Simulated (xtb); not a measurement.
# Geometry relaxation, with input and output: C2H8F2Si2 (part 1 of 4)

C2H8F2Si2, SMILES C[SiH2][Si](C)(F)F, computed with GFN2-xTB (xtb 6.7.1 later snapshot).

The geometry: force field.

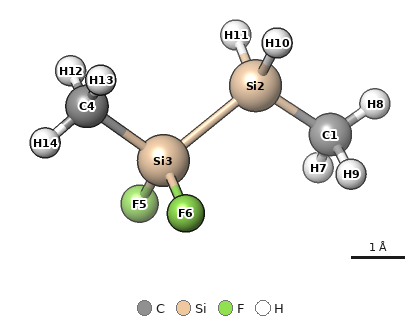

The structure as given in the input (ball-and-stick view, seen at a tilt; atoms are numbered from 1 in the order of the input). Bond lengths as drawn: C–H 0.98 to 1.15 Å, C–Si 1.80 to 1.91 Å, F–Si 1.58 to 1.63 Å, H–Si 1.49 to 1.51 Å and Si–Si 2.32 Å.

**Input (geom.xyz)**
```
14
start
C     -1.31240     0.40960     2.04530
Si    -0.05050    -0.43140     1.08080
Si     0.00770     0.40230    -1.08690
C      1.42300    -0.46200    -2.03780
F     -1.36450     0.18030    -1.83270
F      0.37880     1.98530    -1.05980
H     -2.31900     0.32230     1.57930
H     -1.38150     0.09410     3.05250
H     -1.15740     1.54630     2.13090
H      1.27030    -0.25440     1.78480
H     -0.34360    -1.89040     1.08830
H      1.17170    -1.53980    -2.07770
H      2.28750    -0.31250    -1.59720
H      1.37700    -0.07890    -3.04100
```

Machine: 1 thread of Arm Neoverse N1, 98 GiB of memory available, shared host.

Command:
```bash
xtb --opt tight -u 0 --gfn2 -- geom.xyz > xtb.out 2> xtb.err
```

**What the program printed**
```
* xtb version 6.7.1
   ID    Z sym.   atoms
    1    6 C      1, 4
    2   14 Si     2, 3
    3    9 F      5, 6
    4    1 H      7-14

           -------------------------------------------------
          |                Calculation Setup                |
           -------------------------------------------------

          program call               : xtb --opt tight -u 0 --gfn2 -- geom.xyz
          coordinate file            : geom.xyz
          omp threads                :                     1

           -------------------------------------------------
          |                 G F N 2 - x T B                 |
           -------------------------------------------------

      * Hamiltonian:
        H0-scaling (s, p, d)           1.850000    2.230000    2.230000
        zeta-weighting                 0.500000
      * Dispersion:
        s8                             2.700000
        a1                             0.520000
        a2                             5.000000
        s9                             5.000000
      * Repulsion:
        kExp                           1.500000    1.000000
        rExp                           1.000000
      * Coulomb:
        alpha                          2.000000
        third order                    shell-resolved
        anisotropic                    true
        a3                             3.000000
        a5                             4.000000
        cn-shift                       1.200000
        cn-exp                         4.000000
        max-rad                        5.000000

          ...................................................
          :                      SETUP                      :
          :.................................................:
          :  # basis functions                  44          :
          :  # atomic orbitals                  42          :
          :  # shells                           22          :
          :  # electrons                        38          :
          :  max. iterations                   250          :
          :  Hamiltonian                  GFN2-xTB          :
          :  restarted?                      false          :
          :  GBSA solvation                  false          :
          :  PC potential                    false          :
          :  electronic temp.          300.0000000     K    :
          :  accuracy                    1.0000000          :
          :  -> integral cutoff          0.2500000E+02      :
          :  -> integral neglect         0.1000000E-07      :
          :  -> SCF convergence          0.1000000E-05 Eh   :
          :  -> wf. convergence          0.1000000E-03 e    :
          :  Broyden damping             0.4000000          :
          :  net charge                          0          :
          :  unpaired electrons                  0          :
          ...................................................

 iter      E             dE          RMSdq      gap      omega  full diag
   1    -21.4846451 -0.214846E+02  0.531E+00    4.97       0.0  T
   2    -21.5615862 -0.769411E-01  0.290E+00    4.54       1.0  T
   3    -21.5666740 -0.508776E-02  0.171E+00    4.74       1.0  T
   4    -21.5674097 -0.735692E-03  0.111E+00    4.79       1.0  T
   5    -21.5698696 -0.245987E-02  0.660E-01    4.77       1.0  T
   6    -21.5699468 -0.772428E-04  0.266E-01    4.77       1.0  T
   7    -21.5700583 -0.111471E-03  0.869E-02    4.75       1.0  T
   8    -21.5700605 -0.222316E-05  0.286E-02    4.74       1.0  T
   9    -21.5700606 -0.127801E-06  0.120E-02    4.74       2.2  T
  10    -21.5700608 -0.166876E-06  0.529E-03    4.74       5.1  T
  11    -21.5700608 -0.448189E-07  0.318E-03    4.74       8.4  T
  12    -21.5700608 -0.119012E-07  0.906E-04    4.74      29.5  T
  13    -21.5700608 -0.388241E-09  0.620E-04    4.74      43.1  T

   *** convergence criteria satisfied after 13 iterations ***

         #    Occupation            Energy/Eh            Energy/eV
      -------------------------------------------------------------
         1        2.0000           -0.8915698             -24.2609
       ...           ...                  ...                  ...
        13        2.0000           -0.4777540             -13.0003
        14        2.0000           -0.4743331             -12.9073
        15        2.0000           -0.4700955             -12.7919
        16        2.0000           -0.4512621             -12.2795
        17        2.0000           -0.4263023             -11.6003
        18        2.0000           -0.4213591             -11.4658
        19        2.0000           -0.3718717             -10.1191 (HOMO)
        20                         -0.1976675              -5.3788 (LUMO)
        21                         -0.1951200              -5.3095
        22                         -0.1691215              -4.6020
        23                         -0.1346033              -3.6627
        24                         -0.1209226              -3.2905
       ...                                ...                  ...
        42                          1.0208703              27.7793
      -------------------------------------------------------------
                  HL-Gap            0.1742042 Eh            4.7403 eV
             Fermi-level           -0.2847696 Eh           -7.7490 eV

 SCC (total)                   0 d,  0 h,  0 min,  0.014 sec
 SCC setup                      ...        0 min,  0.000 sec (  0.857%)
 Dispersion                     ...        0 min,  0.000 sec (  0.542%)
 classical contributions        ...        0 min,  0.000 sec (  0.101%)
 integral evaluation            ...        0 min,  0.002 sec ( 12.923%)
 iterations                     ...        0 min,  0.008 sec ( 57.696%)
 molecular gradient             ...        0 min,  0.004 sec ( 26.999%)
 printout                       ...        0 min,  0.000 sec (  0.768%)

         :::::::::::::::::::::::::::::::::::::::::::::::::::::
         ::                     SUMMARY                     ::
         :::::::::::::::::::::::::::::::::::::::::::::::::::::
         :: total energy             -21.370384315233 Eh    ::
         :: gradient norm              0.176599970057 Eh/a0 ::
         :: HOMO-LUMO gap              4.740338855005 eV    ::
         ::.................................................::
         :: SCC energy               -21.570039509380 Eh    ::
         :: -> isotropic ES            0.046940373486 Eh    ::
         :: -> anisotropic ES          0.003301453941 Eh    ::
         :: -> anisotropic XC          0.003599257414 Eh    ::
         :: -> dispersion             -0.008866618303 Eh    ::
         :: repulsion energy           0.199655194147 Eh    ::
         :: add. restraining           0.000000000000 Eh    ::
         :: total charge               0.000000000000 e     ::
         :::::::::::::::::::::::::::::::::::::::::::::::::::::

      -----------------------------------------------------------
     |                   =====================                   |
     |                        A N C O P T                        |
     |                   =====================                   |
     |               Approximate Normal Coordinate               |
     |                Rational Function Optimizer                |
      -----------------------------------------------------------

          ...................................................
          :                      SETUP                      :
          :.................................................:
          :   optimization level             tight          :
          :   max. optcycles                   200          :
          :   ANC micro-cycles                  20          :
          :   degrees of freedom                36          :
          :.................................................:
          :   RF solver                   davidson          :
          :   write xtbopt.log                true          :
          :   linear?                        false          :
          :   energy convergence         0.1000000E-05 Eh   :
          :   grad. convergence          0.8000000E-03 Eh/α :
          :   maximum RF displ.          1.0000000          :
          :   Hlow (freq-cutoff)         0.1000000E-01      :
          :   Hmax (freq-cutoff)         5.0000000          :
          :   S6 in model hess.         20.0000000          :
          ...................................................

generating ANC from exact Hessian ...
Using Lindh-Hessian (1995)
 Shifting diagonal of input Hessian by    9.7682217012478607E-003
 Lowest  eigenvalues of input Hessian
    0.000000    0.000000    0.000000    0.000000    0.000000    0.000000
    0.010000    0.010736    0.011491    0.011553    0.014296    0.015935
    0.018330    0.023281    0.025152    0.026769    0.033171    0.036311
 Highest eigenvalues
    1.068593    1.141205    1.195895    1.407051    1.444993    1.918626

........................................................................
.............................. CYCLE    1 ..............................
........................................................................

 iter      E             dE          RMSdq      gap      omega  full diag
   1    -21.5700608 -0.215701E+02  0.167E-04    4.74       0.0  T
   2    -21.5700608 -0.459686E-10  0.924E-05    4.74     289.4  T
   3    -21.5700608 -0.738609E-11  0.559E-05    4.74     478.5  T
     SCC iter.                  ...        0 min,  0.003 sec
     gradient                   ...        0 min,  0.004 sec
 * total energy  :   -21.3703843 Eh     change       -0.8090275E-09 Eh
   gradient norm :     0.1766002 Eh/α   predicted     0.0000000E+00 (-100.00%)
   displ. norm   :     0.2368666 α      lambda       -0.2821739E-01
   maximum displ.:     0.0948266 α      in ANC's #4, #35, #10, ...

........................................................................
.............................. CYCLE    2 ..............................
........................................................................

 iter      E             dE          RMSdq      gap      omega  full diag
   1    -21.5709627 -0.215710E+02  0.585E-01    4.75       0.0  T
   2    -21.5710432 -0.805176E-04  0.404E-01    4.74       1.0  T
   3    -21.5710534 -0.102608E-04  0.127E-01    4.74       1.0  T
   4    -21.5710621 -0.865304E-05  0.907E-02    4.74       1.0  T
   5    -21.5710656 -0.349285E-05  0.332E-02    4.75       1.0  T
   6    -21.5710657 -0.829528E-07  0.176E-02    4.75       1.5  T
   7    -21.5710660 -0.297571E-06  0.560E-03    4.75       4.8  T
   8    -21.5710660  0.810452E-09  0.346E-03    4.75       7.7  T
   9    -21.5710660 -0.189717E-07  0.138E-03    4.75      19.4  T
  10    -21.5710660 -0.154819E-08  0.577E-04    4.75      46.3  T
  11    -21.5710660 -0.405979E-09  0.207E-04    4.75     129.1  T
     SCC iter.                  ...        0 min,  0.006 sec
     gradient                   ...        0 min,  0.004 sec
 * total energy  :   -21.3878923 Eh     change       -0.1750801E-01 Eh
   gradient norm :     0.0561205 Eh/α   predicted    -0.1490026E-01 ( -14.89%)
   displ. norm   :     0.3068562 α      lambda       -0.7183267E-02
   maximum displ.:     0.2067564 α      in ANC's #4, #13, #14, ...

........................................................................
.............................. CYCLE    3 ..............................
........................................................................

 iter      E             dE          RMSdq      gap      omega  full diag
   1    -21.5680832 -0.215681E+02  0.750E-01    4.76       0.0  T
   2    -21.5681741 -0.908354E-04  0.518E-01    4.78       1.0  T
   3    -21.5680789  0.951904E-04  0.145E-01    4.77       1.0  T
   4    -21.5681903 -0.111448E-03  0.776E-02    4.77       1.0  T
   5    -21.5682028 -0.124774E-04  0.310E-02    4.78       1.0  T
   6    -21.5682043 -0.151915E-05  0.193E-02    4.77       1.4  T
   7    -21.5682046 -0.312507E-06  0.505E-03    4.77       5.3  T
   8    -21.5682046 -0.257856E-07  0.280E-03    4.77       9.5  T
   9    -21.5682046 -0.476920E-08  0.111E-03    4.77      24.0  T
  10    -21.5682046 -0.124907E-08  0.241E-04    4.77     111.1  T
  11    -21.5682046 -0.292921E-10  0.110E-04    4.77     242.8  T
     SCC iter.                  ...        0 min,  0.006 sec
     gradient                   ...        0 min,  0.004 sec
 * total energy  :   -21.3912957 Eh     change       -0.3403400E-02 Eh
   gradient norm :     0.0236413 Eh/α   predicted    -0.3929823E-02 (  15.47%)
   displ. norm   :     0.2114927 α      lambda       -0.2030464E-02
   maximum displ.:     0.1708545 α      in ANC's #4, #2, #24, ...

........................................................................
.............................. CYCLE    4 ..............................
........................................................................

 iter      E             dE          RMSdq      gap      omega  full diag
   1    -21.5700900 -0.215701E+02  0.381E-01    4.76       0.0  T
   2    -21.5701100 -0.199518E-04  0.250E-01    4.77       1.0  T
   3    -21.5701097  0.299376E-06  0.561E-02    4.77       1.0  T
   4    -21.5701121 -0.239477E-05  0.363E-02    4.77       1.0  T
   5    -21.5701134 -0.134783E-05  0.208E-02    4.77       1.3  T
   6    -21.5701140 -0.557159E-06  0.800E-03    4.77       3.3  T
   7    -21.5701141 -0.108516E-06  0.376E-03    4.77       7.1  T
   8    -21.5701141 -0.118228E-07  0.153E-03    4.77      17.4  T
   9    -21.5701141 -0.798487E-09  0.756E-04    4.77      35.3  T
  10    -21.5701141 -0.177103E-09  0.386E-04    4.77      69.2  T
     SCC iter.                  ...        0 min,  0.006 sec
     gradient                   ...        0 min,  0.004 sec
 * total energy  :   -21.3924943 Eh     change       -0.1198527E-02 Eh
   gradient norm :     0.0138019 Eh/α   predicted    -0.1060642E-02 ( -11.50%)
   displ. norm   :     0.1737479 α      lambda       -0.6695401E-03
   maximum displ.:     0.1303549 α      in ANC's #4, #2, #24, ...

........................................................................
.............................. CYCLE    5 ..............................
........................................................................

 iter      E             dE          RMSdq      gap      omega  full diag
   1    -21.5684867 -0.215685E+02  0.243E-01    4.74       0.0  T
   2    -21.5684939 -0.725062E-05  0.159E-01    4.74       1.0  T
   3    -21.5684891  0.479441E-05  0.443E-02    4.74       1.0  T
   4    -21.5684943 -0.521700E-05  0.243E-02    4.74       1.1  T
   5    -21.5684963 -0.198185E-05  0.912E-03    4.74       2.9  T
   6    -21.5684963  0.385294E-07  0.636E-03    4.74       4.2  T
   7    -21.5684964 -0.762437E-07  0.203E-03    4.74      13.2  T
   8    -21.5684964 -0.499743E-08  0.978E-04    4.74      27.3  T
   9    -21.5684964 -0.458286E-09  0.424E-04    4.74      63.0  T
     SCC iter.                  ...        0 min,  0.005 sec
     gradient                   ...        0 min,  0.004 sec
 * total energy  :   -21.3929899 Eh     change       -0.4956323E-03 Eh
   gradient norm :     0.0092821 Eh/α   predicted    -0.3448759E-03 ( -30.42%)
   displ. norm   :     0.1927692 α      lambda       -0.4566858E-03
   maximum displ.:     0.1263510 α      in ANC's #4, #2, #24, ...

........................................................................
.............................. CYCLE    6 ..............................
........................................................................
```

Cost: the xtb run behind this (14 atoms in its input) needed 0.2 s of wall time on one thread of Arm Neoverse N1. The machine was shared with other jobs.
